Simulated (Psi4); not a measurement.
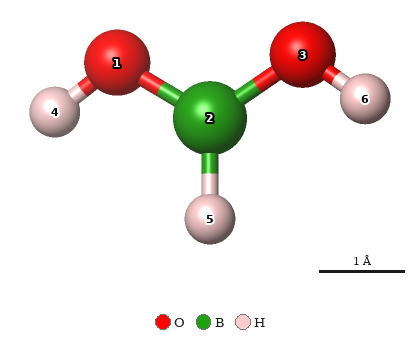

The input geometry (ball-and-stick view, seen at a tilt; atoms are numbered from 1 in the order of the input). Bond lengths as drawn: B–H 1.20 Å, B–O 1.36 Å and H–O 0.96 Å.

## Run report: BH3O2, geometry relaxation (part 1 of 4)

System: BH3O2, SMILES OBO.
Method: PBEh-3c/def2-mSVP, RKS (Psi4 1.11).

The geometry comes from this level: PBE0-D4/def2-TZVP.

### Output
```
gradient() will perform analytic gradient computation.

   => Loading Basis Set <=

    Name: DEF2-MSVP
    Role: ORBITAL
    Keyword: BASIS

   => PBEH3C: Empirical Dispersion <=

        s6 =       1.000000
        s8 =       0.000000
        a1 =       0.486000
        a2 =       4.500000

         ---------------------------------------------------------
                                   SCF
                              RKS Reference
                        1 Threads,   1525 MiB Core
         ---------------------------------------------------------

  ==> Geometry <==

    Molecular point group: c1
    Full point group: C1

    Geometry (in Angstrom), charge = 0, multiplicity = 1:

       Center              X                  Y                   Z               Mass
    ------------   -----------------  -----------------  -----------------  -----------------
         O            0.000003331896     0.404107581884    -1.107595728267    15.994914619570
         B            0.000003331896     0.404107581884     0.248764271733    11.009305360000
         O            0.000003331896    -0.806956350177     0.859600335944    15.994914619570
         H           -0.000066085372     1.287955697872    -1.476888633508     1.007825032230
         H           -0.000106403372     1.429779312819     0.880248212686     1.007825032230
         H            0.000030332461    -0.738633656387     1.815049625601     1.007825032230

  Running in c1 symmetry.

  Rotational constants: A =      2.30304  B =      0.33575  C =      0.29303 [cm^-1]
  Rotational constants: A =  69043.32890  B =  10065.47634  C =   8784.78687 [MHz]
  Nuclear repulsion =   66.705239613082028

  Charge       = 0
  Multiplicity = 1
  Electrons    = 24
  Nalpha       = 12
  Nbeta        = 12

  ==> Algorithm <==

  SCF Algorithm Type is DF.
  DIIS enabled.
  MOM disabled.
  Fractional occupation disabled.
  Guess Type is SAD.
  Energy threshold   = 1.00e-08
  Density threshold  = 1.00e-08
  Integral threshold = 1.00e-12

  ==> Primary Basis <==

  Basis Set: DEF2-MSVP
    Blend: DEF2-MSVP
    Number of shells: 27
    Number of basis functions: 51
    Number of Cartesian functions: 54
    Spherical Harmonics?: true
    Max angular momentum: 2

  ==> DFT Potential <==

   => LibXC <=

    Version 7.1.2

   => Composite Functional: PBEH3C <=

    PBE Hybrid based 3C composite method with a small basis set, gCP and D3(BJ)

    Deriv               =              1
    GGA                 =           TRUE
    Meta                =          FALSE

    Exchange Hybrid     =           TRUE
    MP2 Hybrid          =          FALSE

   => Exchange Functionals <=

    0.5800     XC_GGA_X_PBE

   => Exact (HF) Exchange <=

    0.4200               HF

   => Correlation Functionals <=

    1.0000     XC_GGA_C_PBE

   => LibXC Density Thresholds  <==

    XC_GGA_C_PBE:  1.00E-12
    XC_GGA_X_PBE:  1.00E-15

   => Molecular Quadrature <=

    Radial Scheme          =       TREUTLER
    Pruning Scheme         =           NONE
    Nuclear Scheme         =       TREUTLER

    Blocking Scheme        =         OCTREE
    BS radius alpha        =              1
    Pruning alpha          =              1
    Radial Points          =             75
    Spherical Points       =            302
    Total Points           =         130519
    Total Blocks           =           1058
    Max Points             =            256
    Max Functions          =             50
    Weights Tolerance      =       1.00E-15

   => Loading Basis Set <=

    Name: (DEF2-MSVP AUX)
    Role: JKFIT
    Keyword: DF_BASIS_SCF

  ==> Integral Setup <==

  DFHelper Memory: AOs need 0.007 GiB; user supplied 0.952 GiB.
  SCF_SUBTYPE=INCORE selected. In-core MEM_DF algorithm will be used.
  Using in-core AOs.

  ==> MemDFJK: Density-Fitted J/K Matrices <==

    J tasked:                   Yes
    K tasked:                   Yes
    wK tasked:                   No
    Memory [MiB]:               974
    Algorithm:                 Core
    Schwarz Cutoff:           1E-12
    Mask sparsity (%):       0.4614
    Fitting Condition:        1E-10

   => Auxiliary Basis Set <=

  Basis Set: (DEF2-MSVP AUX)
    Blend: DEF2-UNIVERSAL-JKFIT
    Number of shells: 93
    Number of basis functions: 283
    Number of Cartesian functions: 335
    Spherical Harmonics?: true
    Max angular momentum: 4

  Cached 100.0% of DFT collocation blocks in 0.165 [GiB].

  Minimum eigenvalue in the overlap matrix is 2.7049153630E-02.
  Reciprocal condition number of the overlap matrix is 6.6563952306E-03.
    Using symmetric orthogonalization.

  ==> Pre-Iterations <==

  SCF Guess: Superposition of Atomic Densities via on-the-fly atomic UHF (no occupation information).

   -------------------------
    Irrep   Nso     Nmo
   -------------------------
     A         51      51
   -------------------------
    Total      51      51
   -------------------------

  ==> Iterations <==

                           Total Energy        Delta E     RMS |[F,P]|

   @DF-RKS iter SAD:  -176.12930271683700   -1.76129e+02   0.00000e+00
   @DF-RKS iter   1:  -176.64189741710481   -5.12595e-01   1.34885e-02 ADIIS/DIIS
   @DF-RKS iter   2:  -176.59873591310307    4.31615e-02   1.55252e-02 ADIIS/DIIS
   @DF-RKS iter   3:  -176.81855240001698   -2.19816e-01   7.77781e-04 ADIIS/DIIS
   @DF-RKS iter   4:  -176.81926585565640   -7.13456e-04   1.92513e-04 ADIIS/DIIS
   @DF-RKS iter   5:  -176.81931041398977   -4.45583e-05   1.87554e-05 DIIS
   @DF-RKS iter   6:  -176.81931083012557   -4.16136e-07   1.18613e-06 DIIS
   @DF-RKS iter   7:  -176.81931083368681   -3.56124e-09   1.48684e-07 DIIS
   @DF-RKS iter   8:  -176.81931083372839   -4.15810e-11   8.28971e-08 DIIS
   @DF-RKS iter   9:  -176.81931083373442   -6.02540e-12   3.90022e-08 DIIS
   @DF-RKS iter  10:  -176.81931083373595   -1.53477e-12   3.63109e-09 DIIS
  Energy and wave function converged.

  ==> Post-Iterations <==

   Electrons on quadrature grid:
      Ntotal   =   23.9999827975 ; deviation = -1.720e-05

    Orbital Energies [Eh]
    ---------------------

    Doubly Occupied:

       1A    -19.500037     2A    -19.500017     3A     -6.999599
       4A     -1.143117     5A     -1.114179     6A     -0.657542
       7A     -0.554071     8A     -0.530893     9A     -0.452561
      10A     -0.446114    11A     -0.376115    12A     -0.372494

    Virtual:

      13A      0.075588    14A      0.127979    15A      0.140190
      16A      0.211342    17A      0.268425    18A      0.296436
      19A      0.346598    20A      0.399428    21A      0.601407
      22A      0.608254    23A      0.850852    24A      0.946167
      25A      1.017275    26A      1.089714    27A      1.094805
      28A      1.100186    29A      1.123430    30A      1.220454
      31A      1.382059    32A      1.491439    33A      1.553824
      34A      1.747240    35A      1.797312    36A      1.804774
      37A      1.824345    38A      1.857069    39A      1.888327
      40A      2.029249    41A      2.362545    42A      2.404793
      43A      2.484906    44A      2.523972    45A      2.602926
      46A      2.823321    47A      3.075461    48A      3.112639
      49A      9.275236    50A     25.382222    51A     25.448341

    Final Occupation by Irrep:
              A
    DOCC [    12 ]
    NA   [    12 ]
    NB   [    12 ]

  @DF-RKS Final Energy:  -176.81931083373595

   => Energetics <=

    Nuclear Repulsion Energy =             66.7052396130820284
    One-Electron Energy =                -374.5600084765451356
    Two-Electron Energy =                 144.0935879639637562
    DFT Exchange-Correlation Energy =     -13.0685208146291867
    Empirical Dispersion Energy =           0.0103908803925799
    VV10 Nonlocal Energy =                  0.0000000000000000
    Total Energy =                       -176.8193108337359547

Computation Completed

Properties will be evaluated at   0.000000,   0.000000,   0.000000 [a0]

Properties computed using the SCF density matrix

 Multipole Moments:

 ------------------------------------------------------------------------------------
     Multipole            Electronic (a.u.)      Nuclear  (a.u.)        Total (a.u.)
 ------------------------------------------------------------------------------------

 L = 1.  Multiply by 2.5417464519 to convert [e a0] to [Debye]
 Dipole X            :          0.0001347           -0.0001364           -0.0000017
 Dipole Y            :         -0.6215385            1.4680321            0.8464936
 Dipole Z            :         -0.3827747            0.9037944            0.5210198
 Magnitude           :                                                    0.9939884

 ------------------------------------------------------------------------------------

	total time  =          4 seconds =       0.07 minutes

         ------------------------------------------------------------
                                   SCF GRAD
         ------------------------------------------------------------

  ==> Geometry <==

    Molecular point group: c1
    Full point group: C1

    Geometry (in Angstrom), charge = 0, multiplicity = 1:

       Center              X                  Y                   Z               Mass
    ------------   -----------------  -----------------  -----------------  -----------------
         O            0.000003331896     0.404107581884    -1.107595728267    15.994914619570
         B            0.000003331896     0.404107581884     0.248764271733    11.009305360000
         O            0.000003331896    -0.806956350177     0.859600335944    15.994914619570
         H           -0.000066085372     1.287955697872    -1.476888633508     1.007825032230
         H           -0.000106403372     1.429779312819     0.880248212686     1.007825032230
         H            0.000030332461    -0.738633656387     1.815049625601     1.007825032230

  Nuclear repulsion =   66.705239613082043

  ==> Basis Set <==

  Basis Set: DEF2-MSVP
    Blend: DEF2-MSVP
    Number of shells: 27
    Number of basis functions: 51
    Number of Cartesian functions: 54
    Spherical Harmonics?: true
    Max angular momentum: 2

  ==> DFJKGrad: Density-Fitted SCF Gradients <==

    Gradient:                    1
    J tasked:                  Yes
    K tasked:                  Yes
    wK tasked:                  No
    Integrals threads:           1
    Memory [MiB]:             1144
    Schwarz Cutoff:          1E-12
    Fitting Condition:       1E-10

   => Auxiliary Basis Set <=

  Basis Set: (DEF2-MSVP AUX)
    Blend: DEF2-UNIVERSAL-JKFIT
    Number of shells: 93
    Number of basis functions: 283
    Number of Cartesian functions: 335
    Spherical Harmonics?: true
    Max angular momentum: 4

   => Molecular Quadrature <=

    Radial Scheme          =       TREUTLER
    Pruning Scheme         =           NONE
    Nuclear Scheme         =       TREUTLER

    Blocking Scheme        =         OCTREE
    BS radius alpha        =              1
    Pruning alpha          =              1
    Radial Points          =             75
    Spherical Points       =            302
    Total Points           =         130519
    Total Blocks           =           1058
    Max Points             =            256
    Max Functions          =             50
    Weights Tolerance      =       1.00E-15

  -Total Gradient:
     Atom            X                  Y                   Z
    ------   -----------------  -----------------  -----------------
       1       -0.000002171447    -0.002173911865    -0.001299166805
       2        0.000010871162     0.004526667350     0.002758477351
       3       -0.000005010615    -0.002155914479    -0.001335634883
       4       -0.000000728768     0.001252893304    -0.000097273318
       5       -0.000004006629    -0.001899884249    -0.001165079291
       6        0.000000988750     0.000476770661     0.001155058881

	total time  =          0 seconds =       0.00 minutes

    			-----------------------------------------

    			 OPTKING 3.0: for geometry optimizations

    			        with contributions from

    			-----------------------------------------

	                            ===> Fragment 1 <==

	 Z (Atomic Numbers)          Masses                          Geom
	       8.000000            15.994915          0.00000630  0.76365265 -2.09305258
	       5.000000            11.009305          0.00000630  0.76365265  0.47009634
	       8.000000            15.994915          0.00000630 -1.52492650  1.62440921
	       1.000000             1.007825         -0.00012488  2.43388353 -2.79091504
	       1.000000             1.007825         -0.00020107  2.70189132  1.66342804
	       1.000000             1.007825          0.00005732 -1.39581532  3.42994670

	 - Coordinate -           - BOHR/RAD -       - ANG/DEG -
	 R(1,2)           =         2.563149           1.356360
	 R(1,4)           =         1.810161           0.957896
	 R(2,3)           =         2.563208           1.356391
	 R(2,5)           =         2.276139           1.204481
	 R(3,6)           =         1.810148           0.957889
	 B(1,2,3)         =         2.037942         116.765450
	 B(1,2,5)         =         2.122664         121.619710
	 B(2,1,4)         =         1.966573         112.676340
	 B(2,3,6)         =         1.966555         112.675280
	 B(3,2,5)         =         2.122579         121.614840
	 D(1,2,3,6)       =         3.141562         179.998250
	 D(3,2,1,4)       =         3.141514         179.995500
	 D(4,1,2,5)       =         0.000028           0.001630
	 D(5,2,3,6)       =        -0.000138          -0.007880

	        --- Internal Coordinate Step in ANG or DEG, aJ/ANG or AJ/DEG ---
	-------------------------------------------------------------------------------
	           Coordinate      Previous         Force          Change          New
	           ----------      --------        ------          ------        ------
	               R(1,2)       1.35636       -0.01155       -0.00138       1.35498
	               R(1,4)       0.95790       -0.00981       -0.00113       0.95677
	               R(2,3)       1.35639       -0.01173       -0.00140       1.35499
	               R(2,5)       1.20448        0.01840        0.00486       1.20934
	               R(3,6)       0.95789       -0.00975       -0.00112       0.95677
	             B(1,2,3)     116.76545        0.00008        0.29071     117.05616
	             B(1,2,5)     121.61971       -0.00004       -0.14696     121.47275
	             B(2,1,4)     112.67634        0.00005        0.25211     112.92845
	             B(2,3,6)     112.67528        0.00005        0.25204     112.92732
	             B(3,2,5)     121.61484       -0.00004       -0.14374     121.47109
	           D(1,2,3,6)     179.99825       -0.00000       -0.00848     179.98977
	           D(3,2,1,4)     179.99550        0.00000        0.01205     180.00755
	           D(4,1,2,5)       0.00163       -0.00000       -0.00924      -0.00761
	           D(5,2,3,6)      -0.00788        0.00000        0.01281       0.00493
	-------------------------------------------------------------------------------

	                                 ==> Convergence Check <==

	Measures of convergence in internal coordinates in au.

	Criteria marked as inactive (o), active & met (*), and active & unmet ( ).

	----------------------------------------------------------------------------------------------~
	   Step    Total Energy     Delta E     Max Force     RMS Force      Max Disp      RMS Disp   ~
	----------------------------------------------------------------------------------------------~
	  Convergence Criteria     1.00e-06 *    3.00e-04 *             o    1.20e-03 *             o~
	----------------------------------------------------------------------------------------------~
	     1    -176.81931083   -1.77e+02      2.23e-03      1.02e-03 o    9.18e-03      3.63e-03 o  ~
	----------------------------------------------------------------------------------------------

Next Geometry in Ang
	Fragment 1 (Ang)

	    O  -0.0000054552   0.4053776645  -1.1075357210
	    B  -0.0001292835   0.4019320435   0.2474382834
	    O   0.0000188805  -0.8063310156   0.8607024904
	    H  -0.0000046509   1.2874999823  -1.4780332745
	    H  -0.0000889127   1.4317524768   0.8814451327
	    H   0.0000772612  -0.7398709835   1.8151611731

    Structure for next step:
    Molecular point group: c1
    Full point group: C1

    Geometry (in Angstrom), charge = 0, multiplicity = 1:

    O
    B             1    1.354978
    O             2    1.354988      1  117.056158
    H             1    0.956770      2  112.928446      3 -179.992453
    H             2    1.209337      1  121.472745      4   -0.007610
    H             3    0.956770      2  112.927319      5    0.004931

gradient() will perform analytic gradient computation.

  ==> Geometry <==

    Molecular point group: c1
    Full point group: C1

    Geometry (in Angstrom), charge = 0, multiplicity = 1:

       Center              X                  Y                   Z               Mass
    ------------   -----------------  -----------------  -----------------  -----------------
         O           -0.000011960729     0.402415287216    -1.108652912700    15.994914619570
         B           -0.000011960729     0.402415287216     0.246325478378    11.009305360000
         O           -0.000011960729    -0.804284392072     0.862660219934    15.994914619570
         H            0.000104105583     1.283592594945    -1.481392445777     1.007825032230
         H            0.000260898536     1.433844597090     0.877711505848     1.007825032230
         H            0.000145303709    -0.735397474795     1.816946803858     1.007825032230

  Running in c1 symmetry.

  Rotational constants: A =      2.31468  B =      0.33541  C =      0.29296 [cm^-1]
  Rotational constants: A =  69392.25406  B =  10055.25112  C =   8782.61111 [MHz]
  Nuclear repulsion =   66.726606139760392

  Charge       = 0
  Multiplicity = 1
  Electrons    = 24
  Nalpha       = 12
  Nbeta        = 12

  ==> Algorithm <==

  SCF Algorithm Type is DF.
  DIIS enabled.
  MOM disabled.
  Fractional occupation disabled.
  Guess Type is READ.
  Energy threshold   = 1.00e-08
  Density threshold  = 1.00e-08
  Integral threshold = 1.00e-12

   => Molecular Quadrature <=

    Radial Scheme          =       TREUTLER
    Pruning Scheme         =           NONE
    Nuclear Scheme         =       TREUTLER
```

Run time: the Psi4 run behind this (6 atoms in its input) took 11 s of wall time on one thread of Intel Xeon 6975P-C (Granite Rapids). The host was shared with other jobs, which can slow a run.
